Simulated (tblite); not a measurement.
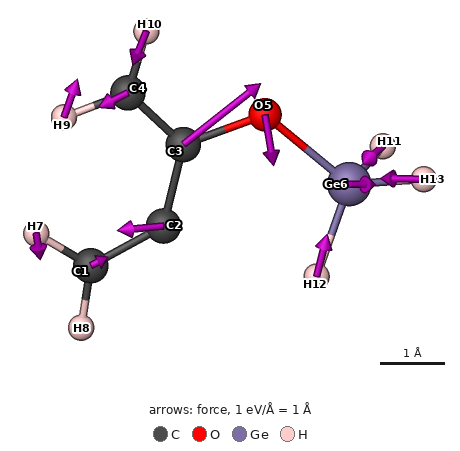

Starting geometry of C₄H₇GeO (multiplicity 2) with the computed forces as purple arrows. Style: ball-and-stick. Shown at a tilt.

Computed with GFN2-xTB geometry optimisation, gas phase (tblite). 

**What follows when this structure is relaxed?**

It isn't relaxed: the largest force vector, on C3, is 1.58 eV/Å. The final displacements have little in common with the starting forces (cosine between the two patterns 0.27). H7 moves most after the best rigid fit: 1.81 Å. By element the largest moves are H 1.81 Å, C 0.52 Å, Ge 0.30 Å, O 0.30 Å. Among the contacts that change: C2–Ge6 3.015 → 3.097 Å, Ge6–H13 1.569 → 1.488 Å, C2–C3 1.428 → 1.355 Å, Ge6–H11 1.569 → 1.502 Å. Among the angles between lasting bonds that change: C1–C2–C3 128.3° → 178.9°, O5–Ge6–H13 109.5° → 99.5°, H11–Ge6–H13 107.0° → 113.4°. Among other motions, groups turn about O5–Ge6 by about 55°. Over 150 geometry steps the energy falls by 0.779 eV.

Timing: the GFN2-xTB geometry optimisation behind this (13 atoms in its input) took 0.86 s of wall time on one thread of Arm Neoverse V1, with a peak memory of 0.18 GiB. The host was shared with other jobs, which can slow a run.
